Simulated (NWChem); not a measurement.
Run report: InH2OF, excited-state calculation (part 1 of 2)

The run: excited-state calculation of InH2OF. Method and program: TDA (PBE0)/def2-SVP, RKS, core potentials def2-SVP (NWChem 7.3.0).

The geometry comes from this level: PBE0-D4/def2-TZVP.

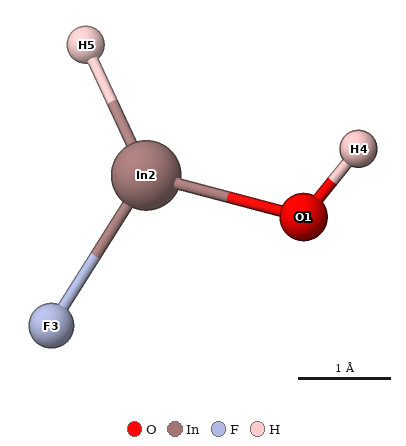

**Figure 1.** The structure as given in the input (ball-and-stick view, seen at a tilt; atoms are numbered from 1 in the order of the input). Sticks mark near contacts.

**Input**
```
start fh2ino
memory total 2200 mb
geometry units angstrom noautosym nocenter noautoz
  load fh2ino.xyz
end
basis spherical bse
  * library def2-SVP
end
ecp bse
  In library def2-SVP
end
dft
  xc pbe0
  grid fine
  convergence energy 1e-08
  maxiter 100
  mulliken
  print low
end
tddft
  cis
  nroots 8
  notriplet
end
task tddft energy
```

**File fh2ino.xyz**
```
5

O     -1.279500    -0.345900    -0.577400
In     0.480100     0.042500     0.210000
F      1.185900    -1.654700     0.841500
H     -1.725200     0.429800    -0.925700
H      1.388500     1.454700     0.410200
```

Hardware: 1 thread of AMD EPYC (Zen 3), 16 GiB of memory available, shared host.

Launch command:
```bash
nwchem fh2ino.nw > fh2ino.out
```

**What the program printed**
```
Northwest Computational Chemistry Package (NWChem) 7.3.0
             --------------------------------------------------------

           Job information
           ---------------

    nwchem branch   = 7.3.0
    use scalapack   = T
    input           = fh2ino.nw
    prefix          = fh2ino.
    data base       = ./fh2ino.db
    status          = startup
    nproc           =        1

           Memory information
           ------------------

    heap     =     72089596 doubles =      550.0 Mbytes
    stack    =     72089601 doubles =      550.0 Mbytes
    global   =    144179200 doubles =     1100.0 Mbytes (distinct from heap & stack)
    total    =    288358397 doubles =     2200.0 Mbytes
    verify   = yes
    hardfail = no

           Directory information
           ---------------------

  0 permanent = .
  0 scratch   = .

                                NWChem Input Module
                                -------------------

 Scaling coordinates for geometry "geometry" by  1.889725989
 (inverse scale =  0.529177249)

                             Geometry "geometry" -> ""
                             -------------------------

 Output coordinates in angstroms (scale by  1.889725989 to convert to a.u.)

  No.       Tag          Charge          X              Y              Z
 ---- ---------------- ---------- -------------- -------------- --------------
    1 O                    8.0000    -1.27950000    -0.34590000    -0.57740000
    2 In                  49.0000     0.48010000     0.04250000     0.21000000
    3 F                    9.0000     1.18590000    -1.65470000     0.84150000
    4 H                    1.0000    -1.72520000     0.42980000    -0.92570000
    5 H                    1.0000     1.38850000     1.45470000     0.41020000

      Atomic Mass
      -----------

      O                 15.994910
      In               114.904100
      F                 18.998400
      H                  1.007825

 Effective nuclear repulsion energy (a.u.)     271.9116612590

            Nuclear Dipole moment (a.u.)
            ----------------------------
        X                 Y               Z
 ---------------- ---------------- ----------------
    44.6453433980   -25.8750730986    24.0539441634

            XYZ format geometry
            -------------------
     5
 geometry
 O                    -1.27950000    -0.34590000    -0.57740000
 In                    0.48010000     0.04250000     0.21000000
 F                     1.18590000    -1.65470000     0.84150000
 H                    -1.72520000     0.42980000    -0.92570000
 H                     1.38850000     1.45470000     0.41020000

 ==============================================================================
                                internuclear distances
 ------------------------------------------------------------------------------
       center one      |      center two      | atomic units |  angstroms
 ------------------------------------------------------------------------------
    2 In               |   1 O                |     3.71611  |     1.96648
    3 F                |   2 In               |     3.67280  |     1.94356
    4 H                |   1 O                |     1.81421  |     0.96004
    5 H                |   2 In               |     3.19558  |     1.69103
 ------------------------------------------------------------------------------
                         number of included internuclear distances:          4
 ==============================================================================

 ==============================================================================
                                 internuclear angles
 ------------------------------------------------------------------------------
        center 1       |       center 2       |       center 3       |  degrees
 ------------------------------------------------------------------------------
    2 In               |   1 O                |   4 H                |   113.65
    1 O                |   2 In               |   3 F                |   106.41
    1 O                |   2 In               |   5 H                |   133.87
    3 F                |   2 In               |   5 H                |   119.72
 ------------------------------------------------------------------------------
                            number of included internuclear angles:          4
 ==============================================================================

 Summary of "ao basis" -> "" (spherical)
 ------------------------------------------------------------------------------
       Tag                 Description            Shells   Functions and Types
 ---------------- ------------------------------  ------  ---------------------
 *                          def2-SVP                  on all atoms

                 ECP       "ecp basis" -> "" (cartesian)
                -----
  [basis functions not shown]

                                 NWChem DFT Module
                                 -----------------

                      Basis "ao basis" -> "ao basis" (spherical)
                      -----
  [basis functions not shown]

 Summary of "ao basis" -> "ao basis" (spherical)
 ------------------------------------------------------------------------------
       Tag                 Description            Shells   Functions and Types
 ---------------- ------------------------------  ------  ---------------------
 O                          def2-SVP                 6       14   3s2p1d
 In                         def2-SVP                10       26   4s4p2d
 F                          def2-SVP                 6       14   3s2p1d
 H                          def2-SVP                 3        5   2s1p

  Caching 1-el integrals
   Time after variat. SCF:      0.4

     ---------------------------------------------
      Total Density - Mulliken Population Analysis
     ---------------------------------------------

    Atom       Charge   Shell Charges
 -----------   ------   -------------------------------------------------------
    1 O    8     8.99   1.99  1.11  0.68  3.12  2.07  0.00
    2 In  21    19.57  -0.60  2.60  0.67  0.35  2.76  3.24  0.41  0.09  9.71  0.34
    3 F    9     9.79   1.99  1.16  0.81  3.58  2.24  0.00
    4 H    1     0.66   0.53  0.07  0.06
    5 H    1     0.99   0.57  0.42  0.01
   Time prior to 1st pass:      0.4

           Memory utilization after 1st SCF pass:
           Heap Space remaining (MW):       36.79            36792684
          Stack Space remaining (MW):       72.09            72089108

   convergence    iter        energy       DeltaE   RMS-Dens  Diis-err    time
 ---------------- ----- ----------------- --------- --------- ---------  ------
 d= 0,ls=0.0,diis     1   -365.9521130467 -4.94D+02  3.54D-02  1.15D+00     1.3
 d= 0,ls=0.0,diis     2   -365.4542468285  4.98D-01  2.32D-02  6.19D+00     2.0
 d= 0,ls=0.0,diis     3   -366.0996949774 -6.45D-01  1.93D-03  8.89D-03     2.8
 d= 0,ls=0.0,diis     4   -366.0994248731  2.70D-04  1.03D-03  1.28D-02     3.6
 d= 0,ls=0.0,diis     5   -366.1006309733 -1.21D-03  2.21D-04  5.64D-04     4.4
  Resetting Diis
 d= 0,ls=0.0,diis     6   -366.1006811886 -5.02D-05  4.73D-05  1.06D-05     5.2
 d= 0,ls=0.0,diis     7   -366.1006823569 -1.17D-06  1.22D-05  3.18D-07     6.0
 d= 0,ls=0.0,diis     8   -366.1006823795 -2.27D-08  5.38D-06  1.25D-07     6.9
 d= 0,ls=0.0,diis     9   -366.1006823924 -1.28D-08  9.34D-07  7.90D-09     7.7
 d= 0,ls=0.0,diis    10   -366.1006823930 -6.37D-10  3.50D-07  1.30D-09     8.5

         Total DFT energy =     -366.100682393009
      One electron energy =     -835.786338007753
           Coulomb energy =      377.746590842981
    Exchange-Corr. energy =      -36.418157009973
 Nuclear repulsion energy =      128.357221781735

 Numeric. integr. density =       39.999999057471

     Total iterative time =      8.1s

     ---------------------------------------------
      Total Density - Mulliken Population Analysis
     ---------------------------------------------

    Atom       Charge   Shell Charges
 -----------   ------   -------------------------------------------------------
    1 O    8     8.49   1.99  1.07  0.71  2.81  1.89  0.01
    2 In  21    20.17  -0.60  2.60  0.82  0.17  2.78  3.23  0.85  0.16  9.66  0.50
    3 F    9     9.46   1.99  1.12  0.84  3.31  2.20  0.00
    4 H    1     0.81   0.68  0.06  0.07
    5 H    1     1.07   0.65  0.41  0.01

     -------------------------------------------
      Total Density - Lowdin Population Analysis
     -------------------------------------------

    Atom       Charge   Shell Charges
 -----------   ------   -------------------------------------------------------
    1 O    8     8.27   1.97  0.90  0.63  2.66  2.09  0.01
    2 In  21    20.40   0.54  1.38  0.62  0.36  2.84  3.03  0.94  0.33  9.39  0.96
    3 F    9     9.32   1.98  1.03  0.80  3.20  2.31  0.00
    4 H    1     0.93   0.56  0.17  0.19
    5 H    1     1.09   0.57  0.48  0.03
                                NWChem TDDFT Module
                                -------------------

            General Information
            -------------------
           No. of orbitals :     128
            Alpha orbitals :      64
             Beta orbitals :      64
        Alpha frozen cores :       0
         Beta frozen cores :       0
     Alpha frozen virtuals :       0
      Beta frozen virtuals :       0
         Spin multiplicity :       1
    Number of AO functions :      64
        Use of symmetry is : off
      Symmetry adaption is : off
         Schwarz screening :  0.10D-08

              XC Information
              --------------
                  PBE0 Method XC Functional
              Hartree-Fock (Exact) Exchange   0.25
   PerdewBurkeErnzerhof Exchange Functional   0.75
     Perdew 1991 LDA Correlation Functional   1.00 local
    PerdewBurkeErnz. Correlation Functional   1.00 non-local
```

Cost: the NWChem run behind this (5 atoms in its input) took 69 s (wall time) on one thread of AMD EPYC 7R43 (Zen 3). The machine was shared with other jobs, which can slow a run.
